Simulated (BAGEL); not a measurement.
# GeHF2 (SMILES [F][GeH][F]): ROHF/aug-cc-pVDZ (density fitting with qzvpp-jkfit)

What is the energy change on altering one bond length of GeHF2 at ROHF/aug-cc-pVDZ (density fitting with qzvpp-jkfit)? 

Program for the calculation: BAGEL 1.2.2.

3 further runs of the same task are left out: 3 set aside as unsound or not needed.

### Step 1. The structure to begin with

The species is GeHF2 (4 atoms), meant as a doublet with charge 0. As SMILES, `[F][GeH][F]`. Geometry: relaxed at PBE0-D4/def2-TZVP.

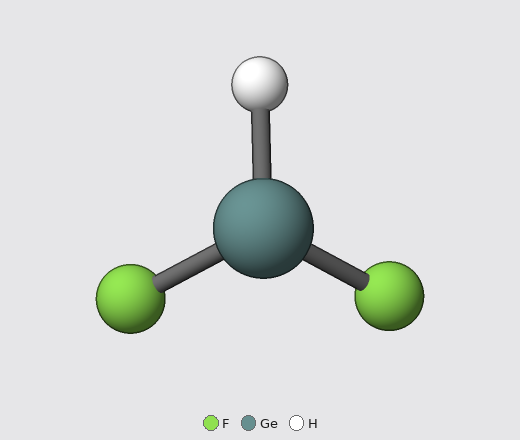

Viewed from a chosen angle; fluorine green, germanium teal, hydrogen white.

### Step 2. A single-point energy at ROHF/aug-cc-pVDZ (density fitting with qzvpp-jkfit)

job.json reads:

```json
{ "bagel" : [

{
  "title" : "molecule",
  "basis" : "aug-cc-pvdz.json",
  "df_basis" : "qzvpp-jkfit",
  "angstrom" : true,
  "geometry" : [
    { "atom" : "F", "xyz" : [   -0.250300,   -0.050400,    1.551900 ] },
    { "atom" : "Ge", "xyz" : [    0.499400,   -0.086500,   -0.009500 ] },
    { "atom" : "F", "xyz" : [   -0.446800,   -1.234800,   -0.896800 ] },
    { "atom" : "H", "xyz" : [    0.253200,    1.311400,   -0.665800 ] }
  ]
},
{
  "title" : "rohf",
  "nopen" : 1
},
{
  "title" : "print",
  "file" : "orbitals.molden",
  "orbitals" : true
}

]}
```

The basis set aug-cc-pVDZ is read from a file made from the Basis Set Exchange's data (not shown).

The run is started by

```sh
BAGEL_NUM_THREADS=1 BAGEL job.json > job.out
```

What it wrote:

```text
* using 1 threads per process

  ===============================================================
  ===============================================================

  *** Geometry ***

  { "atom" : "F", "xyz" : [     -0.472998,     -0.095242,      2.932666 ] },
  { "atom" : "Ge", "xyz" : [      0.943729,     -0.163461,     -0.017952 ] },
  { "atom" : "F", "xyz" : [     -0.844330,     -2.333434,     -1.694706 ] },
  { "atom" : "H", "xyz" : [      0.478479,      2.478187,     -1.258180 ] },

  Number of auxiliary basis functions:      438

  Since a DF basis is specified, we compute 2- and 3-index integrals:
    o Being stored without compression. Storage requirement is 0.029 GB

  Number of basis functions:       91
  Number of electrons      :       51

    * METHOD: MOLECULE                             0.21

  *** Open-shell HF ***

  === Nuclear Repulsion ===
   206.0820727809

      * DIIS with orbital gradients will be used.

  === ROHF iteration (aug-cc-pvdz.json) ===
      0      -2274.49880400          0.04181571           0.14
      1      -2274.65974748          0.03684552           0.13
      2      -2274.76630841          0.02202567           0.13
      3      -2274.85929085          0.00223084           0.13
      4      -2274.86100251          0.00068981           0.13
      5      -2274.86138022          0.00023115           0.13
      6      -2274.86146006          0.00004437           0.13
      7      -2274.86148828          0.00001291           0.13
      8      -2274.86149002          0.00000451           0.14
      9      -2274.86149013          0.00000129           0.13
     10      -2274.86149031          0.00000062           0.13
     11      -2274.86149032          0.00000026           0.13
     12      -2274.86149034          0.00000007           0.13
     13      -2274.86149034          0.00000003           0.13
     14      -2274.86149034          0.00000001           0.13
     15      -2274.86149034          0.00000000           0.13
    * SCF iteration converged.

    * S^2 (ROHF) is 0.7500

    * Permanent dipole moment:
           (   -0.921778,    -0.594075,     0.361430) a.u.

    * METHOD: ROHF                                 2.32

    * METHOD: PRINT                                0.02

  ===============================================================
```

Run time: 2.7 s. Hardware: 1 thread of Arm Neoverse V1, shared host; peak memory 0.12 GiB.

### Step 3. The distorted shape at the same level

input.json reads:

```json
{ "bagel": [

{
  "title": "molecule",
  "basis": "aug-cc-pvdz.json",
  "df_basis": "qzvpp-jkfit",
  "angstrom": "true",
  "geometry": [
    { "atom": "F", "xyz": [   -0.108344,    0.121876,    1.685019 ] },
    { "atom": "Ge", "xyz": [    0.641356,    0.085776,    0.123619 ] },
    { "atom": "F", "xyz": [   -0.446800,   -1.234800,   -0.896800 ] },
    { "atom": "H", "xyz": [    0.395156,    1.483676,   -0.532681 ] }
  ]
},
{ "title": "rohf", "nopen": 1 },
{ "title": "print", "file": "orbitals.molden", "orbitals": "true" }

]}
```

The basis set aug-cc-pVDZ is read from a file made from the Basis Set Exchange's data (not shown).

The run is started by

```sh
BAGEL_NUM_THREADS=1 BAGEL input.json > input.out
```

What it wrote:

```text
* using 1 threads per process

  ===============================================================
  ===============================================================

  *** Geometry ***

  { "atom" : "F", "xyz" : [     -0.204740,      0.230312,      3.184224 ] },
  { "atom" : "Ge", "xyz" : [      1.211987,      0.162093,      0.233606 ] },
  { "atom" : "F", "xyz" : [     -0.844330,     -2.333434,     -1.694706 ] },
  { "atom" : "H", "xyz" : [      0.746737,      2.803741,     -1.006621 ] },

  Number of auxiliary basis functions:      438

  Since a DF basis is specified, we compute 2- and 3-index integrals:
    o Being stored without compression. Storage requirement is 0.029 GB

  Number of basis functions:       91
  Number of electrons      :       51

    * METHOD: MOLECULE                             0.21

  *** Open-shell HF ***

  === Nuclear Repulsion ===
   193.3503589430

      * DIIS with orbital gradients will be used.

  === ROHF iteration (aug-cc-pvdz.json) ===
      0      -2274.42382318          0.04420305           0.13
      1      -2274.54906052          0.04454699           0.13
      2      -2274.68189300          0.02763298           0.13
      3      -2274.83150745          0.00290442           0.13
      4      -2274.83415018          0.00102340           0.13
      5      -2274.83478465          0.00057013           0.13
      6      -2274.83498341          0.00018828           0.13
      7      -2274.83503953          0.00003793           0.13
      8      -2274.83505889          0.00001173           0.13
      9      -2274.83506068          0.00000615           0.13
     10      -2274.83506051          0.00000281           0.13
     11      -2274.83506057          0.00000117           0.13
     12      -2274.83506051          0.00000046           0.14
     13      -2274.83506051          0.00000028           0.13
     14      -2274.83506052          0.00000011           0.14
     15      -2274.83506052          0.00000004           0.14
     16      -2274.83506053          0.00000001           0.13
     17      -2274.83506053          0.00000001           0.13
    * SCF iteration converged.

    * S^2 (ROHF) is 0.7500

    * Permanent dipole moment:
           (   -1.240573,    -1.034218,     0.051341) a.u.

    * METHOD: ROHF                                 2.56

    * METHOD: PRINT                                0.02

  ===============================================================
```

It took 2.9 s on 1 thread of Arm Neoverse V1, shared host; peak memory 0.12 GiB.

### Step 4. What came out

Level: ROHF/aug-cc-pVDZ (density fitting with qzvpp-jkfit).

| quantity | value |
| --- | --- |
| first shape: total energy | -2274.86149 Eh |
| first shape: dipole moment | 2.93 D |
| first shape: ⟨S²⟩ | 0.750 |
| distorted shape: total energy | -2274.83506 Eh |
| distorted shape: dipole moment | 4.11 D |
| distorted shape: ⟨S²⟩ | 0.750 |
| energy change with the Ge2–F3 bond stretched from 1.732 to 1.992 Å | 0.719 eV |

What this shows: With the Ge2–F3 bond stretched from 1.732 to 1.992 Å the energy rises by 0.72 eV (16.6 kcal/mol). The first shape isn't relaxed at this level, so the change isn't measured from a minimum.
